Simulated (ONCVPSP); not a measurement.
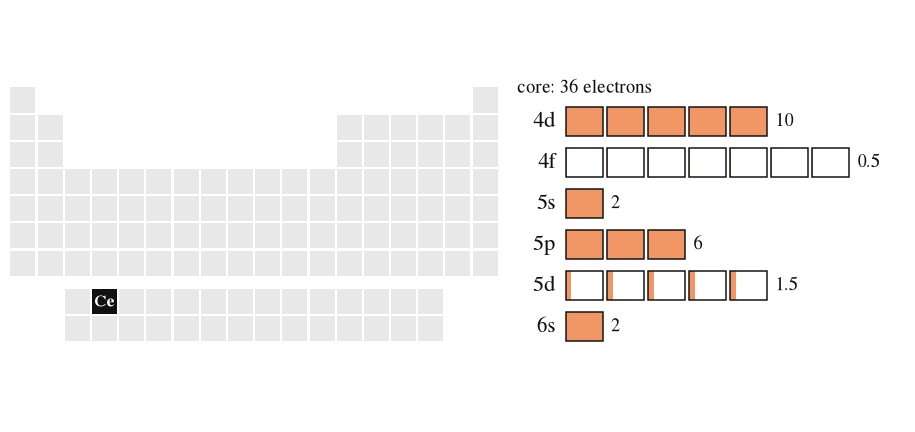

Fig. 1: Left, the place of cerium in the periodic table; right, the valence shells of the reference configuration: a box for each of the 2l + 1 orbitals, shaded by the share of the shell that is filled, with the electron count at the right.

Run report: Ce, pseudopotential generation

- system: cerium (Ce, Z = 58), core [Kr], reference valence 4d10 4f0.5 5s2 5p6 5d1.5 6s2, valence charge 22.
- method: ONCV potential, PBE, fully relativistic, made with ONCVPSP 4.0.1

### Outcome

```
quantity                      value
 outcome        ended with an error
hardware  1 CPU thread, shared host
```

### What went wrong

The generator stopped with the message “ERROR pspot: first pseudo wave function has node, program will stop”. In words: the optimised pseudo-wave of the first projector has a node, so the radial equation cannot be inverted for a potential. It was at work on the s channel when it stopped.

### The input
```
# ATOM AND REFERENCE CONFIGURATION
# atsym  z   nc   nv     iexc    psfile
  Ce 58.00    8    6        4      upf
#
#   n    l    f
    1    0    2.00
    2    0    2.00
    2    1    6.00
    3    0    2.00
    3    1    6.00
    3    2   10.00
    4    0    2.00
    4    1    6.00
    4    2   10.00
    4    3    0.50
    5    0    2.00
    5    1    6.00
    5    2    1.50
    6    0    2.00
#
# PSEUDOPOTENTIAL AND OPTIMIZATION
# lmax
    3
#
#   l,   rc,      ep,       ncon, nbas, qcut
    0    1.95    0.00    3    7    7.30
    1    2.75    0.00    5   10    5.40
    2    1.30    0.00    4    9   14.00
    3    1.90    0.00    4    8    7.90
#
# LOCAL POTENTIAL
# lloc, lpopt,  rc(5),   dvloc0
    4    5    1.20    2.00
#
# VANDERBILT-KLEINMAN-BYLANDER PROJECTORs
# l, nproj, debl
    0    2    3.80
    1    3    2.40
    2    2    2.70
    3    2    0.70
#
# MODEL CORE CHARGE
# icmod, fcfact, rcfact
    0    0.00    0.00
#
# LOG DERIVATIVE ANALYSIS
# epsh1, epsh2, depsh
   -6.00    5.00    0.04
#
# OUTPUT GRID
# rlmax, drl
    6.00    0.01
#
# TEST CONFIGURATIONS
# ncnf
    4
# nvcnf
#   n    l    f
    6
    4    2   10.00
    4    3    1.00
    5    0    2.00
    5    1    6.00
    5    2    1.00
    6    0    2.00
#
    6
    4    2   10.00
    4    3    1.00
    5    0    2.00
    5    1    6.00
    5    2    1.00
    6    0    1.00
#
    6
    4    2   10.00
    4    3    1.00
    5    0    2.00
    5    1    6.00
    5    2    1.00
    6    0    0.00
#
    7
    4    2   10.00
    4    3    1.00
    5    0    2.00
    5    1    6.00
    5    2    1.00
    6    0    0.00
    6    1    1.00
#
```

Launched with:
```bash
oncvpspr.x < Ce.dat > Ce.out
```

### Log (extracts)
```
ONCVPSP  (Optimized Norm-Conservinng Vanderbilt PSeudopotential)
relativistic version 4.0.1

#   n    l    f        energy (Ha)
    1    0    2.00    -1.4787740D+03
    2    0    2.00    -2.3679312D+02
    2    1    6.00    -2.0714771D+02    -2.2355900D+02
    3    0    2.00    -5.1123905D+01
    3    1    6.00    -4.2298353D+01    -4.5523031D+01
    3    2   10.00    -3.1818865D+01    -3.2511087D+01
    4    0    2.00    -1.0461007D+01
    4    1    6.00    -7.6833830D+00    -8.3790251D+00
    4    2   10.00    -4.1416517D+00    -4.2640737D+00
    4    3    0.50    -2.9869507D-01    -3.1176909D-01
    5    0    2.00    -1.5502857D+00
    5    1    6.00    -8.6856918D-01    -9.7355699D-01
    5    2    1.50    -1.2763410D-01    -1.3603215D-01
    6    0    2.00    -1.4247799D-01

Reference configufation results
  iterations    26
  all-electron total energy (Ha)   -8.86511905D+03

Begin loop to  construct optimized pseudo wave functions
and semi-local pseudopoentials for all angular momenta

Calculating optimized projector #   1

 for l=   0

    Fraction of norm inside rc  0.833149
    Optimizing pswf for qcut=   7.30 a_B^-1,  ecut=  26.67 Ha
    Residual kinetic energy error=  8.67D-08 Ha
 ERROR pspot:  first pseudo wave function has node,          program will stop
 ERROR pspot: try changing psp parameters for this l
```

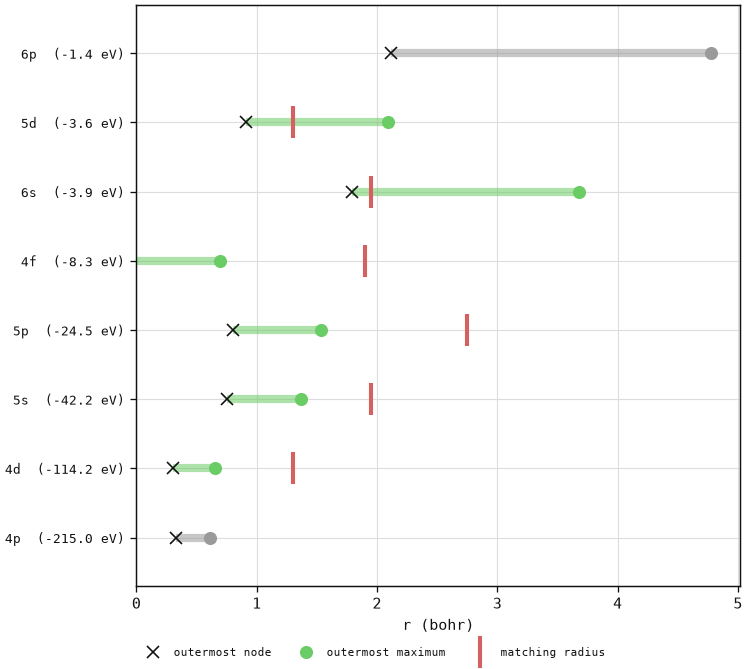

Fig. 2: Outer shells of the all-electron reference atom: each bar runs from the outermost node (or the nucleus) to the outermost maximum of u(r); the tick is the radius chosen for the pseudo-wave. Shells without a tick have no pseudo-wave of their own. Levels, nodes and maxima are from ld1.x, scalar-relativistic.

- Radii against the shells: 4d: 1.30 bohr, outside the maximum; 5s: 1.95 bohr, outside the maximum; 5p: 2.75 bohr, outside the maximum; 4f: 1.90 bohr, outside the maximum; 6s: 1.95 bohr, between node and maximum; 5d: 1.30 bohr, between node and maximum.

Time and hardware: the ONCVPSP run behind this lasted 0.31 s of wall time on one thread (processor not recorded).
